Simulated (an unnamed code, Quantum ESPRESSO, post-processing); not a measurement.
# honeycomb SnTe, layer by layer, part 5 of 8

Aim: screening, gap and ionisation potential of honeycomb SnTe against the number of layers.

Quantum ESPRESSO 7.5; plane-wave DFT, PBE, GBRV ultrasoft pseudopotentials; geometry by the unnamed code with PAW datasets.

So far. Step 7 (Bands along a path, 1 layer: no field): Along this path the valence top lies at Γ and the conduction bottom between Γ and M. Step 13 (Electrostatic potential, 2 layers): The slope in the vacuum is 0.100 eV/Å for an applied 0.10 V/Å, as it should be.

**14. Bands along a path, 2 layers: no field**

Contents of n2.f0.bands.in:

```
&control
  prefix = 'n2.f0.bands'
  outdir = './out'
  pseudo_dir = './pseudo'
  calculation = 'bands'
  tefield = .true.
  dipfield = .true.
/
&system
  ibrav = 0
  nat = 4
  ntyp = 2
  ecutwfc = 40
  ecutrho = 200
  occupations = 'smearing'
  smearing = 'fd'
  degauss = 0.004
  edir = 3
  emaxpos = 0.97
  eopreg = 0.04
  eamp = 0.0
  nbnd = 24
/
&electrons
  conv_thr = 1e-07
  mixing_beta = 0.4
  electron_maxstep = 120
  mixing_mode = 'local-TF'
/
ATOMIC_SPECIES
  Te  127.6000  te_pbe_v1.uspp.F.UPF
  Sn  118.7100  sn_pbe_v1.4.uspp.F.UPF
CELL_PARAMETERS angstrom
  4.12600449508186 0.00000000000000 0.00000000000000
  -2.06300224754093 3.57322470886967 -0.00000000000000
  0.00000000000000 -0.00000000000000 23.68000000000000
ATOMIC_POSITIONS crystal
  Te  0.666666666667 0.333333333333 0.343153241218
  Sn  0.333333333333 0.666666666667 0.415171786732
  Te  0.333333333333 0.666666666667 0.584720922036
  Sn  0.666666666667 0.333333333333 0.656954050014
K_POINTS crystal_b
4
  0.0000000000 0.0000000000 0.0000000000 12
  0.5000000000 0.0000000000 0.0000000000 12
  0.3333333333 0.3333333333 0.0000000000 12
  0.0000000000 0.0000000000 0.0000000000 1
```

Command:

```sh
cp -r out/n2.f0.save out/n2.f0.bands.save
cp out/n2.f0.xml out/n2.f0.bands.xml
OMP_NUM_THREADS=1 mpirun -n 4 pw.x -nk 4 -in n2.f0.bands.in > n2.f0.bands.out
```

What it wrote:

```text
[banner, memory and clock lines left out]
Program PWSCF v.7.5 starts

          URL

     Presently no symmetry can be used with electric field

     Atomic positions and unit cell read from directory:
     ./out/n2.f0.bands.save/

     G-vector sticks info

     bravais-lattice index     =            0
     lattice parameter (alat)  =       7.7970  a.u.
     unit-cell volume          =    2355.9622 (a.u.)^3
     number of atoms/cell      =            4
     number of atomic types    =            2
     number of electrons       =        40.00
     number of Kohn-Sham states=           24
     kinetic-energy cutoff     =      40.0000  Ry
     charge density cutoff     =     200.0000  Ry
     Exchange-correlation=  SLA  PW   PBX  PBC
                           (   1   4   3   4   0   0   0)

     celldm(1)=   7.797018  celldm(2)=   0.000000  celldm(3)=   0.000000
     celldm(4)=   0.000000  celldm(5)=   0.000000  celldm(6)=   0.000000

     crystal axes: (cart. coord. in units of alat)
               a(1) = (   1.000000   0.000000   0.000000 )
               a(2) = (  -0.500000   0.866025  -0.000000 )
               a(3) = (   0.000000  -0.000000   5.739208 )

     reciprocal axes: (cart. coord. in units 2 pi/alat)
               b(1) = (  1.000000  0.577350  0.000000 )
               b(2) = ( -0.000000  1.154701  0.000000 )
               b(3) = ( -0.000000  0.000000  0.174240 )

     PseudoPot. # 1 for Te read from file:
     ./pseudo/te_pbe_v1.uspp.F.UPF
     Pseudo is Ultrasoft + core correction, Zval =  6.0
     Generated by new atomic code, or converted to UPF format
     Using radial grid of  891 points,  5 beta functions with:
                l(1) =   0
                l(2) =   0
                l(3) =   1
                l(4) =   1
                l(5) =   2
     Q(r) pseudized with  6 coefficients,  rinner =    1.800   1.800   1.800
                                                       1.800   1.800

     PseudoPot. # 2 for Sn read from file:
     ./pseudo/sn_pbe_v1.4.uspp.F.UPF
     Pseudo is Ultrasoft + core correction, Zval = 14.0
     Generated by new atomic code, or converted to UPF format
     Using radial grid of  891 points,  6 beta functions with:
                l(1) =   0
                l(2) =   0
                l(3) =   1
                l(4) =   1
                l(5) =   2
                l(6) =   2
     Q(r) pseudized with  8 coefficients,  rinner =    1.350   1.350   1.350
                                                       1.350   1.350

     atomic species   valence    mass     pseudopotential
     Te                6.00   127.60000     Te( 1.00)
     Sn               14.00   118.71000     Sn( 1.00)

     No symmetry found

   Cartesian axes

     site n.     atom                  positions (alat units)
         1        Te     tau(   1) = (   0.5000000   0.2886751   1.9694280  )
         2        Sn     tau(   2) = (  -0.0000000   0.5773503   2.3827574  )
         3        Te     tau(   3) = (  -0.0000000   0.5773503   3.3558353  )
         4        Sn     tau(   4) = (   0.5000000   0.2886751   3.7703963  )

     number of k points=    37  Fermi-Dirac smearing, width (Ry)=  0.0040
                       cart. coord. in units 2pi/alat
        k(    1) = (   0.0000000   0.0000000   0.0000000), wk =   0.0540541
        k(    2) = (   0.0416667   0.0240563   0.0000000), wk =   0.0540541
        k(    3) = (   0.0833333   0.0481125   0.0000000), wk =   0.0540541
        k(    4) = (   0.1250000   0.0721688   0.0000000), wk =   0.0540541
        k(    5) = (   0.1666667   0.0962250   0.0000000), wk =   0.0540541
        k(    6) = (   0.2083333   0.1202813   0.0000000), wk =   0.0540541
        k(    7) = (   0.2500000   0.1443376   0.0000000), wk =   0.0540541
        k(    8) = (   0.2916667   0.1683938   0.0000000), wk =   0.0540541
        k(    9) = (   0.3333333   0.1924501   0.0000000), wk =   0.0540541
        k(   10) = (   0.3750000   0.2165064   0.0000000), wk =   0.0540541
        k(   11) = (   0.4166667   0.2405626   0.0000000), wk =   0.0540541
        k(   12) = (   0.4583333   0.2646189   0.0000000), wk =   0.0540541
        k(   13) = (   0.5000000   0.2886751   0.0000000), wk =   0.0540541
        k(   14) = (   0.4861111   0.3127314   0.0000000), wk =   0.0540541
        k(   15) = (   0.4722222   0.3367877   0.0000000), wk =   0.0540541
        k(   16) = (   0.4583333   0.3608439   0.0000000), wk =   0.0540541
        k(   17) = (   0.4444444   0.3849002   0.0000000), wk =   0.0540541
        k(   18) = (   0.4305556   0.4089564   0.0000000), wk =   0.0540541
        k(   19) = (   0.4166667   0.4330127   0.0000000), wk =   0.0540541
        k(   20) = (   0.4027778   0.4570690   0.0000000), wk =   0.0540541
        k(   21) = (   0.3888889   0.4811252   0.0000000), wk =   0.0540541
        k(   22) = (   0.3750000   0.5051815   0.0000000), wk =   0.0540541
        k(   23) = (   0.3611111   0.5292377   0.0000000), wk =   0.0540541
        k(   24) = (   0.3472222   0.5532940   0.0000000), wk =   0.0540541
        k(   25) = (   0.3333333   0.5773503   0.0000000), wk =   0.0540541
        k(   26) = (   0.3055556   0.5292377   0.0000000), wk =   0.0540541
        k(   27) = (   0.2777778   0.4811252   0.0000000), wk =   0.0540541
        k(   28) = (   0.2500000   0.4330127   0.0000000), wk =   0.0540541
        k(   29) = (   0.2222222   0.3849002   0.0000000), wk =   0.0540541
        k(   30) = (   0.1944444   0.3367877   0.0000000), wk =   0.0540541
        k(   31) = (   0.1666667   0.2886751   0.0000000), wk =   0.0540541
        k(   32) = (   0.1388889   0.2405626   0.0000000), wk =   0.0540541
        k(   33) = (   0.1111111   0.1924501   0.0000000), wk =   0.0540541
        k(   34) = (   0.0833333   0.1443376   0.0000000), wk =   0.0540541
        k(   35) = (   0.0555556   0.0962250   0.0000000), wk =   0.0540541
        k(   36) = (   0.0277778   0.0481125   0.0000000), wk =   0.0540541
        k(   37) = (   0.0000000   0.0000000   0.0000000), wk =   0.0540541

     Dense  grid:   112683 G-vectors     FFT dimensions: (  36,  36, 216)

     Smooth grid:    80581 G-vectors     FFT dimensions: (  32,  32, 192)

     The potential is recalculated from file :
     ./out/n2.f0.bands.save/charge-density

     negative rho (up, down):  5.435E-05 0.000E+00

     Adding external electric field

     Computed dipole along edir(3) :
        Dipole                0.1515 Ry au,          0.3852 Debye
        Dipole field          0.0008 Ry au,

        Potential amp.       -0.0694 Ry
        Total length         42.9588 bohr

     Starting wfcs are   26 randomized atomic wfcs

     Band Structure Calculation
[...]
-21.7283 -21.7054 -21.6784 -21.6693 -21.6444 -21.2551 -21.2319 -21.2058
   -21.1967 -21.1719 -11.3494 -10.8549  -7.0458  -6.5683  -3.7551  -3.1685
    -2.1085  -1.8623  -1.6242  -1.1182   0.7075   1.4152   2.2076   2.9986

          k = 0.4167 0.2406 0.0000 ( 10058 PWs)   bands (ev):

   -21.7290 -21.7038 -21.6793 -21.6695 -21.6434 -21.2557 -21.2304 -21.2067
   -21.1969 -21.1709 -11.2208 -10.7253  -7.1845  -6.7136  -3.7398  -3.1446
    -2.1848  -2.0335  -1.7007  -1.3176   0.7940   1.4427   2.0217   2.8345

          k = 0.4583 0.2646 0.0000 ( 10094 PWs)   bands (ev):

   -21.7294 -21.7028 -21.6799 -21.6696 -21.6428 -21.2562 -21.2294 -21.2073
   -21.1970 -21.1703 -11.1335 -10.6372  -7.2858  -6.8184  -3.6992  -3.1007
    -2.2314  -2.1687  -1.7474  -1.4661   0.9011   1.4371   1.9071   2.7233

          k = 0.5000 0.2887 0.0000 ( 10102 PWs)   bands (ev):

   -21.7296 -21.7025 -21.6801 -21.6696 -21.6426 -21.2563 -21.2291 -21.2075
   -21.1970 -21.1700 -11.1024 -10.6058  -7.3230  -6.8567  -3.6785  -3.0795
    -2.2471  -2.2209  -1.7631  -1.5222   0.9561   1.4168   1.8743   2.6833

          k = 0.4861 0.3127 0.0000 ( 10074 PWs)   bands (ev):

   -21.7295 -21.7026 -21.6801 -21.6697 -21.6426 -21.2562 -21.2292 -21.2075
   -21.1970 -21.1700 -11.0996 -10.6030  -7.3218  -6.8556  -3.6771  -3.0801
    -2.3177  -2.1788  -1.8045  -1.5090   0.9846   1.4366   1.9032   2.6793

          k = 0.4722 0.3368 0.0000 ( 10058 PWs)   bands (ev):

   -21.7291 -21.7029 -21.6799 -21.6698 -21.6426 -21.2558 -21.2294 -21.2073
   -21.1972 -21.1700 -11.0914 -10.5948  -7.3185  -6.8525  -3.6736  -3.0830
    -2.4303  -2.1456  -1.9063  -1.4846   1.0558   1.4917   1.9890   2.6611

          k = 0.4583 0.3608 0.0000 ( 10074 PWs)   bands (ev):

   -21.7285 -21.7033 -21.6797 -21.6701 -21.6426 -21.2552 -21.2299 -21.2071
   -21.1975 -21.1700 -11.0781 -10.5814  -7.3134  -6.8478  -3.6704  -3.0921
    -2.5656  -2.1281  -2.0323  -1.4626   1.1331   1.5757   2.1223   2.6123

          k = 0.4444 0.3849 0.0000 ( 10082 PWs)   bands (ev):

   -21.7277 -21.7040 -21.6795 -21.6705 -21.6425 -21.2544 -21.2306 -21.2068
   -21.1979 -21.1700 -11.0603 -10.5634  -7.3072  -6.8421  -3.6720  -3.1139
    -2.7066  -2.1915  -2.0875  -1.4455   1.1791   1.6743   2.2759   2.5323

          k = 0.4306 0.4090 0.0000 ( 10082 PWs)   bands (ev):

   -21.7267 -21.7048 -21.6791 -21.6709 -21.6425 -21.2534 -21.2314 -21.2065
   -21.1983 -21.1699 -11.0387 -10.5416  -7.3007  -6.8363  -3.6858  -3.1556
    -2.8347  -2.3055  -2.0772  -1.4333   1.1795   1.7474   2.4086   2.4610

          k = 0.4167 0.4330 0.0000 ( 10100 PWs)   bands (ev):

   -21.7256 -21.7056 -21.6787 -21.6715 -21.6424 -21.2523 -21.2322 -21.2061
   -21.1989 -21.1699 -11.0143 -10.5170  -7.2949  -6.8313  -3.7211  -3.2175
    -2.9367  -2.3880  -2.0654  -1.4267   1.1386   1.7564   2.3819   2.5505

          k = 0.4028 0.4571 0.0000 ( 10110 PWs)   bands (ev):

   -21.7245 -21.7066 -21.6782 -21.6721 -21.6424 -21.2512 -21.2332 -21.2056
   -21.1994 -21.1698 -10.9885 -10.4909  -7.2907  -6.8280  -3.7815  -3.2920
    -3.0054  -2.4299  -2.0565  -1.4267   1.0675   1.7060   2.3512   2.6505

          k = 0.3889 0.4811 0.0000 ( 10096 PWs)   bands (ev):

   -21.7233 -21.7075 -21.6777 -21.6727 -21.6423 -21.2501 -21.2341 -21.2051
   -21.2000 -21.1698 -10.9628 -10.4650  -7.2888  -6.8270  -3.8588  -3.3729
    -3.0366  -2.4390  -2.0516  -1.4343   0.9816   1.6266   2.3485   2.7196

          k = 0.3750 0.5052 0.0000 ( 10110 PWs)   bands (ev):

   -21.7223 -21.7083 -21.6772 -21.6733 -21.6423 -21.2490 -21.2349 -21.2046
   -21.2007 -21.1697 -10.9391 -10.4410  -7.2895  -6.8285  -3.9367  -3.4514
    -3.0367  -2.4285  -2.0507  -1.4494   0.8970   1.5445   2.3698   2.7556

          k = 0.3611 0.5292 0.0000 ( 10098 PWs)   bands (ev):

   -21.7214 -21.7090 -21.6768 -21.6739 -21.6422 -21.2482 -21.2356 -21.2041
   -21.2013 -21.1697 -10.9194 -10.4211  -7.2922  -6.8320  -4.0012  -3.5160
    -3.0201  -2.4109  -2.0523  -1.4699   0.8275   1.4767   2.4071   2.7631

          k = 0.3472 0.5533 0.0000 ( 10078 PWs)   bands (ev):

   -21.7209 -21.7094 -21.6763 -21.6744 -21.6422 -21.2477 -21.2360 -21.2037
   -21.2018 -21.1696 -10.9059 -10.4076  -7.2955  -6.8358  -4.0430  -3.5578
    -3.0009  -2.3962  -2.0543  -1.4896   0.7824   1.4331   2.4478   2.7509

          k = 0.3333 0.5774 0.0000 ( 10080 PWs)   bands (ev):

   -21.7207 -21.7096 -21.6761 -21.6746 -21.6421 -21.2475 -21.2362 -21.2035
   -21.2020 -21.1696 -10.9010 -10.4026  -7.2972  -6.8377  -4.0575  -3.5723
    -2.9920  -2.3905  -2.0552  -1.4987   0.7669   1.4182   2.4688   2.7396

          k = 0.3056 0.5292 0.0000 ( 10088 PWs)   bands (ev):

   -21.7213 -21.7092 -21.6766 -21.6740 -21.6422 -21.2481 -21.2358 -21.2040
   -21.2014 -21.1697 -10.9243 -10.4262  -7.2843  -6.8239  -3.9993  -3.5142
    -3.0402  -2.4237  -2.0396  -1.4470   0.8278   1.4740   2.3651   2.8089

          k = 0.2778 0.4811 0.0000 ( 10086 PWs)   bands (ev):

   -21.7225 -21.7085 -21.6772 -21.6729 -21.6426 -21.2492 -21.2351 -21.2046
   -21.2003 -21.1700 -10.9999 -10.5025  -7.2324  -6.7693  -3.8323  -3.3485
    -3.1713  -2.5441  -1.9501  -1.2995   0.9947   1.6106   2.1723   2.9138

          k = 0.2500 0.4330 0.0000 ( 10078 PWs)   bands (ev):

   -21.7236 -21.7082 -21.6774 -21.6719 -21.6432 -21.2504 -21.2348 -21.2048
   -21.1993 -21.1707 -11.1264 -10.6302  -7.1341  -6.6660  -3.5752  -3.3282
    -3.0881  -2.7050  -1.8025  -1.1033   1.2272   1.7007   2.1048   2.8489

          k = 0.2222 0.3849 0.0000 ( 10074 PWs)   bands (ev):

   -21.7245 -21.7086 -21.6771 -21.6710 -21.6443 -21.2512 -21.2352 -21.2044
   -21.1984 -21.1717 -11.2920 -10.7971  -7.0030  -6.5268  -3.4406  -3.2463
    -2.8373  -2.7573  -1.6533  -0.9007   1.4199   1.6941   2.2830   2.6877

          k = 0.1944 0.3368 0.0000 ( 10070 PWs)   bands (ev):

   -21.7249 -21.7097 -21.6762 -21.6702 -21.6457 -21.2516 -21.2363 -21.2036
   -21.1976 -21.1731 -11.4790 -10.9854  -6.8685  -6.3795  -3.4584  -2.8867
    -2.8590  -2.3857  -1.5420  -0.7221   1.4215   1.8486   2.4467   2.7066

          k = 0.1667 0.2887 0.0000 ( 10044 PWs)   bands (ev):

   -21.7249 -21.7116 -21.6749 -21.6694 -21.6474 -21.2515 -21.2381 -21.2023
   -21.1968 -21.1748 -11.6701 -11.1777  -6.7631  -6.2555  -3.3495  -2.7894
    -2.4702  -1.9863  -1.4873  -0.5890   1.4188   1.9650   2.5558   2.9043

          k = 0.1389 0.2406 0.0000 ( 10044 PWs)   bands (ev):

   -21.7245 -21.7138 -21.6733 -21.6688 -21.6492 -21.2512 -21.2404 -21.2007
   -21.1962 -21.1766 -11.8508 -11.3595  -6.7056  -6.1756  -3.1014  -2.5600
    -2.0723  -1.5972  -1.4771  -0.5114   1.4805   2.0281   2.6516   3.0391

          k = 0.1111 0.1925 0.0000 ( 10044 PWs)   bands (ev):

   -21.7240 -21.7163 -21.6716 -21.6683 -21.6509 -21.2506 -21.2429 -21.1990
   -21.1957 -21.1784 -12.0105 -11.5199  -6.6927  -6.1414  -2.7295  -2.1976
    -1.7115  -1.5231  -1.2115  -0.4845   1.5952   2.1050   2.6388   3.0157

          k = 0.0833 0.1443 0.0000 ( 10054 PWs)   bands (ev):

   -21.7234 -21.7187 -21.6699 -21.6679 -21.6524 -21.2500 -21.2453 -21.1973
   -21.1953 -21.1799 -12.1414 -11.6513  -6.7076  -6.1394  -2.2790  -1.7372
    -1.5722  -1.3891  -0.9084  -0.4913   1.6944   2.1693   2.6213   2.9414

          k = 0.0556 0.0962 0.0000 ( 10049 PWs)   bands (ev):

   -21.7229 -21.7206 -21.6686 -21.6676 -21.6536 -21.2495 -21.2472 -21.1960
   -21.1950 -21.1811 -12.2381 -11.7485  -6.7317  -6.1522  -1.8836  -1.5016
    -1.2372  -1.1735  -0.6872  -0.5117   1.5985   2.1914   2.6175   2.8815

          k = 0.0278 0.0481 0.0000 ( 10047 PWs)   bands (ev):

   -21.7225 -21.7219 -21.6677 -21.6674 -21.6544 -21.2491 -21.2485 -21.1951
   -21.1948 -21.1819 -12.2974 -11.8080  -6.7515  -6.1654  -1.7809  -1.1860
    -1.0448  -0.8011  -0.5565  -0.5262   1.3213   2.0325   2.6800   2.7813

          k = 0.0000 0.0000 0.0000 ( 10069 PWs)   bands (ev):

   -21.7224 -21.7224 -21.6674 -21.6674 -21.6546 -21.2490 -21.2490 -21.1948
   -21.1948 -21.1821 -12.3174 -11.8281  -6.7589  -6.1708  -1.7754  -1.0024
    -1.0024  -0.6272  -0.5137  -0.5137   1.1608   1.8998   2.7451   2.7451

     XML data file, pseudopotentials, collected wavefunctions

```

Numbers from this step:

* dipole along the normal: 0.08020 e·Å
* valence top, on the run's zero: -0.4845 eV
* conduction bottom, on the run's zero: 0.6854 eV
* gap by band count: 1.170 eV

Band numbers count within the set of bands kept for display. The electronic bands at the labelled points (eV, zero at the highest filled level of the SCF mesh; v1 is the highest filled band, c1 the lowest empty one):

| point | v4 | v3 | v2 | v1 | c1 | c2 | c3 | c4 |
| --- | --- | --- | --- | --- | --- | --- | --- | --- |
| Γ | -0.50 | -0.13 | -0.01 | -0.01 | 1.66 | 2.40 | 3.25 | 3.25 |
| M | -1.75 | -1.72 | -1.26 | -1.02 | 1.46 | 1.92 | 2.37 | 3.18 |
| K | -2.49 | -1.89 | -1.55 | -1.00 | 1.27 | 1.92 | 2.97 | 3.24 |
| Γ | -0.50 | -0.13 | -0.01 | -0.01 | 1.66 | 2.40 | 3.25 | 3.25 |

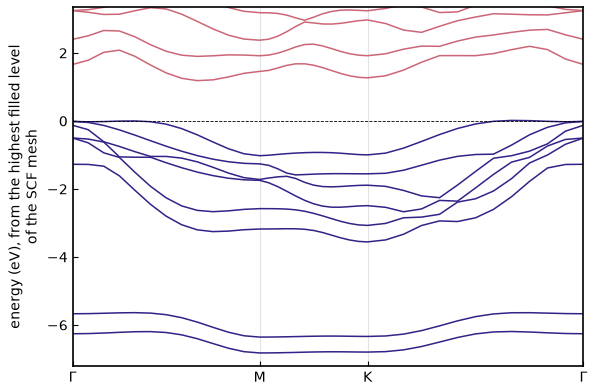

Electronic bands along the path; lines of filled and empty bands in two colours.

Along this path the valence top lies between K and Γ and the conduction bottom between Γ and M.

**15. Polarisability from the dipole between 0 and 0.1 V/A, 2 layers**

Read from the output:

* change of slope in the vacuum: 0.09994 eV/Å
* polarisability a cell: 10.94 Å³
* sheet polarisability 4πα/A: 9.327 Å

Change of the potential energy, second field less first against z:

| z (Å) | change of the potential energy, second field less first (eV) |
| --- | --- |
| 0 | -0.365 |
| 2 | -0.524 |
| 4 | -0.324 |
| 6 | -0.132 |
| 8 | -0.0453 |
| 10 | -0.0461 |
| 12 | 0.00790 |
| 14 | 0.0513 |
| 16 | 0.0513 |
| 18 | 0.150 |
| 20 | 0.344 |
| 22 | 0.544 |

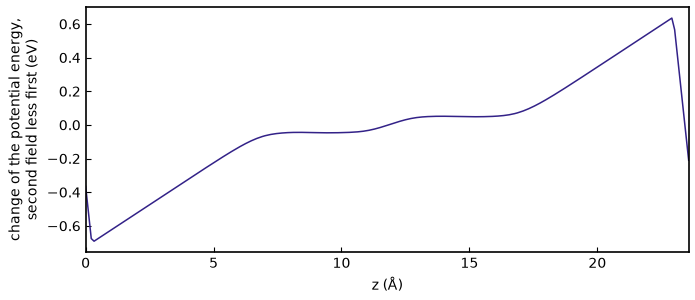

Change of the potential energy, second field less first, plotted against z.

(Part 5 of 8 ends here.)

[Logs are printed without paths, hosts, clocks, repeated set-up lines and the standing remarks that a program may print on its own settings, such as how far it seeks lower states.]

[Hosts, paths, dates, database ids (printed as entryN), source tags and the programs' standing remarks are cut or masked in the printed files.]

[Maps of the electrostatic potential energy from the unnamed code leave out the sawtooth potential of an applied field or a dipole correction, so their vacuum need not be flat; planar profiles and work functions include it.]
